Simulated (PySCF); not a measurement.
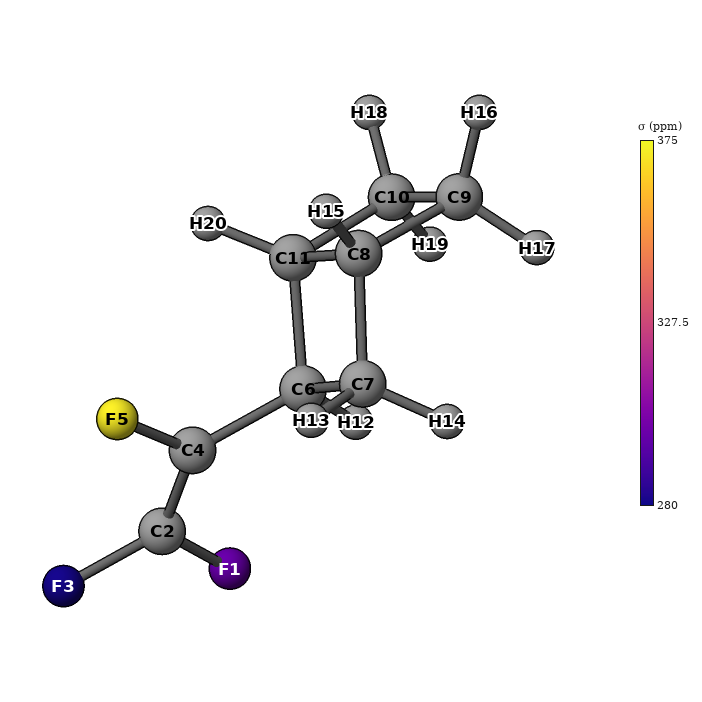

Atoms are coloured by their isotropic NMR shieldings (F only, the others grey). Computed geometry: GFN2-xTB optimisation. No frequency run is at hand to confirm it as a minimum. Properties computed with GIAO PBE0/pcSseg-1 NMR shielding, non-relativistic, gas phase (PySCF 2.14.0).

Give the isotropic NMR shieldings of the F atoms atom by atom.

```
atom  σ (ppm)
  F1    298.4
  F3    281.4
  F5    371.6
```

Run time: the PBE0/pcSseg-1 NMR shielding run behind this (20 atoms in its input) needed 50 s (wall time) on one thread (processor not recorded).
